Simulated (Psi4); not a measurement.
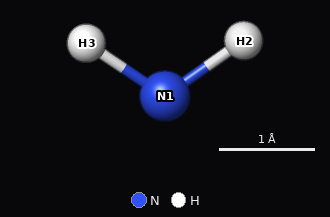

The structure (ball-and-stick view, seen at a tilt; atoms are numbered from 1 in the order of the input). Bond lengths as drawn: H–N 1.01 Å.

Field calculation of NH2 (part 1 of 2)

The run: field calculation of NH2, multiplicity 2, SMILES [NH2]. Method and program: CCSD(T)/CBS, ROHF, in an applied electric field (Psi4 1.11).

The geometry comes from this level: GFN2-xTB.

### Input file (job.dat)
```
memory 1600 MB

molecule geom {
  0 2
  N
  H 1 1.014137
  H 1 1.014272 2 109.97515
  units angstrom
  symmetry c1
  no_reorient
  no_com
}

set reference rohf
set freeze_core true
set perturb_h true
set perturb_with dipole
set perturb_dipole [-0.02, -0.0, -0.0]

result, w = energy("mp2/jun-cc-pv[dt]z + d:ccsd(t)/jun-cc-pvdz", return_wfn=True)
```

Run on 1 thread of AMD EPYC (Zen 3), 24 GiB of memory available, shared host.

Launch command:
```bash
psi4 job.dat job.out -n 1
```

### Log
```
Psi4 1.11 release

  //>>>>>>>>>>>>>>>>>>>>>>>>>>>>>>>>>>>//
  //          CBS Computations         //
  //<<<<<<<<<<<<<<<<<<<<<<<<<<<<<<<<<<<//

    -----------------------------------------------------------------------
                               Psi4 1.11 release

    h
    h
    h

    -----------------------------------------------------------------------

    Memory:     1.5 GiB
    Threads:    1
                ecpint, einsums, f̶o̶r̶t̶e̶, gauxc, gcp, g̶d̶m̶a̶, geometric, g̶p̶u̶_̶d̶f̶c̶c̶,
                i̶n̶t̶e̶g̶r̶a̶t̶o̶r̶x̶x̶, i̶p̶i̶, libefp, m̶d̶i̶, m̶p̶2̶d̶, m̶r̶c̶c̶, ooo,
                o̶p̶e̶n̶f̶e̶r̶m̶i̶o̶n̶p̶s̶i̶4̶, pcmsolver, p̶s̶i̶4̶f̶o̶c̶k̶c̶i̶, p̶s̶i̶x̶a̶s̶,
                p̶y̶e̶i̶n̶s̶u̶m̶s̶, r̶e̶s̶p̶, s̶i̶m̶i̶n̶t̶, s̶n̶s̶m̶p̶2̶,
                v̶2̶r̶d̶m̶_̶c̶a̶s̶s̶c̶f̶

   => Loading Basis Set <=

    Name: JUN-CC-PVDZ
    Role: ORBITAL
    Keyword: BASIS

         ---------------------------------------------------------
                                   SCF
                             ROHF Reference
                        1 Threads,   1525 MiB Core
         ---------------------------------------------------------

  ==> Geometry <==

    Molecular point group: c1
    Full point group: Cs

    Geometry (in Bohr), charge = 0, multiplicity = 2:

       Center              X                  Y                   Z               Mass
    ------------   -----------------  -----------------  -----------------  -----------------
         N            0.113335209534     0.079378750770     0.000000000000    14.003074004430
         H            0.113335209534    -1.837062432924     0.000000000000     1.007825032230
         H           -1.688054308248     0.734146266066     0.000000000000     1.007825032230

  Running in c1 symmetry.

  Rotational constants: A =     28.25422  B =     12.12085  C =      8.48210 [cm^-1]
  Rotational constants: A = 847040.15253  B = 363374.01809  C = 254286.83105 [MHz]
  Nuclear repulsion =    7.638876106300946

  Charge       = 0
  Multiplicity = 2
  Electrons    = 9
  Nalpha       = 5
  Nbeta        = 4

  ==> Algorithm <==

  SCF Algorithm Type is PK.
  DIIS enabled.
  MOM disabled.
  Fractional occupation disabled.
  Guess Type is SAD.
  Energy threshold   = 1.00e-08
  Density threshold  = 1.00e-08
  Integral threshold = 1.00e-12

  ==> Primary Basis <==

  Basis Set: JUN-CC-PVDZ
    Blend: JUN-CC-PVDZ
    Number of shells: 14
    Number of basis functions: 28
    Number of Cartesian functions: 29
    Spherical Harmonics?: true
    Max angular momentum: 2

  ==> Integral Setup <==

  Using in-core PK algorithm.
   Calculation information:
      Number of atoms:                   3
      Number of AO shells:              14
      Number of primitives:             34
      Number of atomic orbitals:        29
      Number of basis functions:        28

      Integral cutoff                 1.00e-12
      Number of threads:                 1

  Performing in-core PK
  Using 165242 doubles for integral storage.
  We computed 5565 shell quartets total.
  Whereas there are 5565 unique shell quartets.

  ==> DiskJK: Disk-Based J/K Matrices <==

    J tasked:                  Yes
    K tasked:                  Yes
    wK tasked:                  No
    Memory [MiB]:             1144
    Schwarz Cutoff:          1E-12

  Perturbing V by -0.020000 mu(x).
  Minimum eigenvalue in the overlap matrix is 1.9285805656E-02.
  Reciprocal condition number of the overlap matrix is 4.4362926874E-03.
    Using symmetric orthogonalization.

  ==> Pre-Iterations <==

  SCF Guess: Superposition of Atomic Densities via on-the-fly atomic UHF (no occupation information).

   -------------------------
    Irrep   Nso     Nmo
   -------------------------
     A         28      28
   -------------------------
    Total      28      28
   -------------------------

  ==> Iterations <==

                        Total Energy        Delta E     RMS |[F,P]|

   @ROHF iter SAD:   -54.85967189784089   -5.48597e+01   0.00000e+00
   @ROHF iter   1:   -55.52643975115594   -6.66768e-01   5.90578e-03 DIIS
   @ROHF iter   2:   -55.55148261855054   -2.50429e-02   2.66719e-03 DIIS
   @ROHF iter   3:   -55.55595987206140   -4.47725e-03   5.30793e-04 DIIS
   @ROHF iter   4:   -55.55632860741937   -3.68735e-04   1.56713e-04 DIIS
   @ROHF iter   5:   -55.55636035430562   -3.17469e-05   2.93547e-05 DIIS
   @ROHF iter   6:   -55.55636189285600   -1.53855e-06   7.18870e-06 DIIS
   @ROHF iter   7:   -55.55636201709475   -1.24239e-07   2.09874e-06 DIIS
   @ROHF iter   8:   -55.55636203202804   -1.49333e-08   3.08739e-07 DIIS
   @ROHF iter   9:   -55.55636203229355   -2.65509e-10   4.45860e-08 DIIS
   @ROHF iter  10:   -55.55636203229779   -4.24194e-12   6.28599e-09 DIIS
  Energy and wave function converged.

  ==> Post-Iterations <==

    Orbital Energies [Eh]
    ---------------------

    Doubly Occupied:

       1A    -15.591661     2A     -1.111374     3A     -0.658604
       4A     -0.471623

    Singly Occupied:

       5A     -0.173489

    Virtual:

       6A      0.067716     7A      0.152466     8A      0.173970
       9A      0.219978    10A      0.289831    11A      0.322718
      12A      0.879869    13A      0.932391    14A      1.054433
      15A      1.093647    16A      1.127616    17A      1.357235
      18A      1.371316    19A      1.511040    20A      1.579479
      21A      1.800606    22A      2.239966    23A      2.319036
      24A      2.431952    25A      2.536074    26A      2.744275
      27A      3.106316    28A      3.274610

    Final Occupation by Irrep:
              A
    DOCC [     4 ]
    SOCC [     1 ]
    NA   [     5 ]
    NB   [     4 ]

  @ROHF Final Energy:   -55.55636203229779

   => Energetics <=

    Nuclear Repulsion Energy =              7.6388761063009456
    One-Electron Energy =                 -90.2185638410556123
    Two-Electron Energy =                  27.0233257024568729
    Total Energy =                        -55.5563620322977982

Computation Completed

Properties will be evaluated at   0.000000,   0.000000,   0.000000 [a0]

Properties computed using the SCF density matrix

 Multipole Moments:

 ------------------------------------------------------------------------------------
     Multipole            Electronic (a.u.)      Nuclear  (a.u.)        Total (a.u.)
 ------------------------------------------------------------------------------------

 L = 1.  Multiply by 2.5417464519 to convert [e a0] to [Debye]
 Dipole X            :          0.3079077           -0.7813726           -0.4734649
 Dipole Y            :          0.0704641           -0.5472649           -0.4768008
 Dipole Z            :         -0.0000000            0.0000000           -0.0000000
 Magnitude           :                                                    0.6719435

 ------------------------------------------------------------------------------------

	total time  =          0 seconds =       0.00 minutes
 MINTS: Wrapper to libmints.

   Calculation information:
      Number of threads:                 1
      Number of atoms:                   3
      Number of AO shells:              14
      Number of SO shells:              14
      Number of primitives:             34
      Number of atomic orbitals:        29
      Number of basis functions:        28

      Number of irreps:                  1
      Integral cutoff                 1.00e-12
      Number of functions per irrep: [  28 ]

 OEINTS: Overlap, kinetic, potential, dipole, and quadrupole integrals
         stored in file 35.

      Computing two-electron integrals...done
      Computed 32864 non-zero two-electron integrals.
        Stored in file 33.

	Wfn Parameters:
	--------------------
	Wavefunction         = CCSD_T
	Number of irreps     = 1
	Number of MOs        = 28
	Number of active MOs = 27
	AO-Basis             = NONE
	Semicanonical        = true
	Reference            = ROHF changed to UHF for semicanonical orbitals
	Print Level          = 1

	IRREP	# MOs	# FZDC	# DOCC	# SOCC	# VIRT	# FZVR
	-----	-----	------	------	------	------	------
	 A	   28	    1	    3	    1	    23	    0
	Transforming integrals...
	IWL integrals will be deleted.
	(OO|OO)...
	Presorting SO-basis two-electron integrals.
	Sorting File: SO Ints (nn|nn) nbuckets = 1
	Constructing frozen core operators
	Starting AA/AB first half-transformation.
	Sorting AA/AB half-transformed integrals.
	Starting BB first half-transformation.
	Sorting BB half-transformed integrals.
	First half integral transformation complete.
	Starting AA second half-transformation.
	Starting AB second half-transformation.
	Starting BB second half-transformation.
	Two-electron integral transformation complete.
	(OO|OV)...
	Starting AA second half-transformation.
	Starting AB second half-transformation.
	Starting BB second half-transformation.
	Two-electron integral transformation complete.
	(OO|VV)...
	Starting AA second half-transformation.
	Starting AB second half-transformation.
	Starting BB second half-transformation.
	Two-electron integral transformation complete.
	(OV|OO)...
	Starting AA/AB first half-transformation.
	Sorting AA/AB half-transformed integrals.
	Starting BB first half-transformation.
	Sorting BB half-transformed integrals.
	First half integral transformation complete.
	Starting AA second half-transformation.
	Starting AB second half-transformation.
	Starting BB second half-transformation.
	Two-electron integral transformation complete.
	(OV|OV)...
	Starting AA second half-transformation.
	Starting AB second half-transformation.
	Starting BB second half-transformation.
	Two-electron integral transformation complete.
	(OV|VV)...
	Starting AA second half-transformation.
	Starting AB second half-transformation.
	Starting BB second half-transformation.
	Two-electron integral transformation complete.
	(VV|OO)...
	Starting AA/AB first half-transformation.
	Sorting AA/AB half-transformed integrals.
	Starting BB first half-transformation.
	Sorting BB half-transformed integrals.
	First half integral transformation complete.
	Starting AA second half-transformation.
	Starting AB second half-transformation.
	Starting BB second half-transformation.
	Two-electron integral transformation complete.
	(VV|OV)...
	Starting AA second half-transformation.
	Starting AB second half-transformation.
	Starting BB second half-transformation.
	Two-electron integral transformation complete.
	(VV|VV)...
	Starting AA second half-transformation.
	Starting AB second half-transformation.
	Starting BB second half-transformation.
	Two-electron integral transformation complete.
	Frozen core energy     =    -46.81486048544004

	Size of irrep 0 of <AB|CD> integrals:      0.064 (MW) /      0.512 (MB)
	Total:                                     0.064 (MW) /      0.512 (MB)

	Size of irrep 0 of <ab|cd> integrals:      0.076 (MW) /      0.609 (MB)
	Total:                                     0.076 (MW) /      0.609 (MB)

	Size of irrep 0 of <Ab|Cd> integrals:      0.305 (MW) /      2.438 (MB)
	Total:                                     0.305 (MW) /      2.438 (MB)

	Size of irrep 0 of <IA|BC> integrals:      0.049 (MW) /      0.389 (MB)
	Total:                                     0.049 (MW) /      0.389 (MB)

	Size of irrep 0 of <ia|bc> integrals:      0.041 (MW) /      0.332 (MB)
	Total:                                     0.041 (MW) /      0.332 (MB)

	Size of irrep 0 of <Ia|Bc> integrals:      0.053 (MW) /      0.424 (MB)
	Total:                                     0.053 (MW) /      0.424 (MB)

	Size of irrep 0 of <iA|bC> integrals:      0.038 (MW) /      0.305 (MB)
	Total:                                     0.038 (MW) /      0.305 (MB)

	Size of irrep 0 of tIjAb amplitudes:       0.007 (MW) /      0.053 (MB)
	Total:                                     0.007 (MW) /      0.053 (MB)

	Nuclear Rep. energy          =      7.63887610630095
	SCF energy                   =    -55.55636203229779
	One-electron energy          =    -27.77218862096226
	Two-electron (AA) energy     =      2.97245602291990
	Two-electron (BB) energy     =      1.41253050277980
	Two-electron (AB) energy     =      7.00682444210379
	Two-electron energy          =     11.39181096780350
	Reference energy             =    -55.55636203229786

	total time  =          0 seconds =       0.00 minutes
            **************************
            *                        *
            *        CCENERGY        *
            *                        *
            **************************

    Nuclear Rep. energy (wfn)     =    7.638876106300946
    SCF energy          (wfn)     =  -55.556362032297791
    Reference energy    (file100) =  -55.556362032297855

    Input parameters:
    -----------------
    Wave function   =     CCSD_T
    Reference wfn   =     ROHF changed to UHF for Semicanonical Orbitals
    Brueckner       =     No
    Memory (Mbytes) =     1600.0
    Maxiter         =     50
    R_Convergence   =     1.0e-07
    E_Convergence   =     1.0e-06
    Restart         =     Yes
    DIIS            =     Yes
    AO Basis        =     NONE
    ABCD            =     NEW
    Cache Level     =     2
    Cache Type      =     LRU
    Print Level     =     1
    Num. of threads =     1
    # Amps to Print =     10
    Print MP2 Amps? =     No
    Analyze T2 Amps =     No
    Print Pair Ener =     No
    Local CC        =     No
    SCS-MP2         =     False
    SCSN-MP2        =     False
    SCS-CCSD        =     False

MP2 correlation energy -0.1500844911814358
                Solving CC Amplitude Equations
                ------------------------------
  Iter             Energy              RMS        T1Diag      D1Diag    New D1Diag    D2Diag
  ----     ---------------------    ---------   ----------  ----------  ----------   --------
     0        -0.150127612704473    0.000e+00    0.013497    0.000000    0.000000    0.000000
     1        -0.164034617367505    3.893e-02    0.017904    0.000000    0.000000    0.000000
     2        -0.168581251122481    1.378e-02    0.020114    0.000000    0.000000    0.000000
     3        -0.169180162294539    5.131e-03    0.021151    0.000000    0.000000    0.000000
     4        -0.169152343324786    2.096e-03    0.021404    0.000000    0.000000    0.000000
     5        -0.169163171054127    8.668e-04    0.021441    0.000000    0.000000    0.000000
     6        -0.169172456089430    2.937e-04    0.021415    0.000000    0.000000    0.000000
     7        -0.169174285172952    1.208e-04    0.021397    0.000000    0.000000    0.000000
     8        -0.169174625150678    5.290e-05    0.021393    0.000000    0.000000    0.000000
     9        -0.169174540070237    2.170e-05    0.021392    0.000000    0.000000    0.000000
    10        -0.169174659863539    6.943e-06    0.021393    0.000000    0.000000    0.000000
    11        -0.169174577619248    2.030e-06    0.021393    0.000000    0.000000    0.000000
    12        -0.169174555014830    7.093e-07    0.021393    0.000000    0.000000    0.000000
    13        -0.169174538811618    2.726e-07    0.021393    0.000000    0.000000    0.000000
    14        -0.169174538987773    9.237e-08    0.021393    0.000000    0.000000    0.000000

    Iterations converged.
```

Run time: the Psi4 run behind this (3 atoms in its input) took 5.4 s of wall time on one thread of AMD EPYC 7B13 (Zen 3). The machine was shared with other jobs, which can slow a run.
